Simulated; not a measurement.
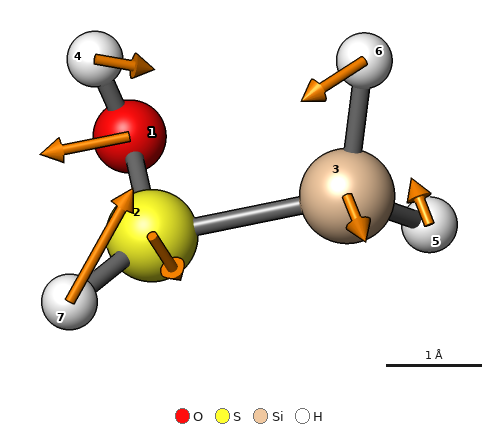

This is a relaxation of SiH$_{4}$SO. The starting structure is drawn; orange arrows show the displacements, magnified 2 times. The two geometries are superimposed by the best rigid fit.

The picture is a ball-and-stick view, seen at a tilt.

All numbers below come from RKS PBE-D4/def2-SVP.

Input
```yaml
crystal:
  periodic: [false, false, false]
  atoms:
    - {symbol: O, position_ang: [-1.545868, -1.201132, -0.331913]}
    - {symbol: S, position_ang: [-0.041551, -1.372456, 0.388274]}
    - {symbol: Si, position_ang: [0.779770, 0.555991, -0.045068]}
    - {symbol: H, position_ang: [-2.155535, -0.918478, 0.358288]}
    - {symbol: H, position_ang: [0.852030, 0.797843, -1.507195]}
    - {symbol: H, position_ang: [-0.029485, 1.630048, 0.588119]}
    - {symbol: H, position_ang: [0.459913, -2.294085, 1.253568]}
basis:
  gaussian: {orbitals: def2-SVP}
hamiltonian: {xc: pbe, dispersion: d4}
relax: {f_tol: 0.03, max_steps: 250}
```

Launched with:
```bash
dft run in.yaml --threads 2 --pin off --events-out ev --progress --plain --max-ram 4352MiB
```

Which element moves most?

Hydrogen: up to 0.70 Å, against 0.49 Å for oxygen.

Describe the change and its energy.

After 8 accepted moves (9 points after the start) the energy has fallen by 43.3 kcal/mol. Largest force component: 2.3 eV/Å at the start, 0.022 eV/Å at the end. The line search rejected the trial step at point 6 of the run, counted from 0. H7 moves most after the best rigid fit: 0.70 Å. By element the largest moves are H 0.70 Å, O 0.49 Å, S 0.42 Å, Si 0.30 Å. Near-neighbour distances that change, for instance: S2–Si3 2.140 → 2.219 Å, O1–S2 1.677 → 1.737 Å, Si3–H6 1.486 → 1.533 Å, Si3–H5 1.484 → 1.526 Å. Among the angles between lasting bonds that change: O1–S2–H7 132.3° → 98.0°, Si3–S2–H7 126.7° → 95.3°, O1–S2–Si3 99.5° → 122.1°. The run took 18 s on 2 threads of Arm Neoverse N1 (shared host).
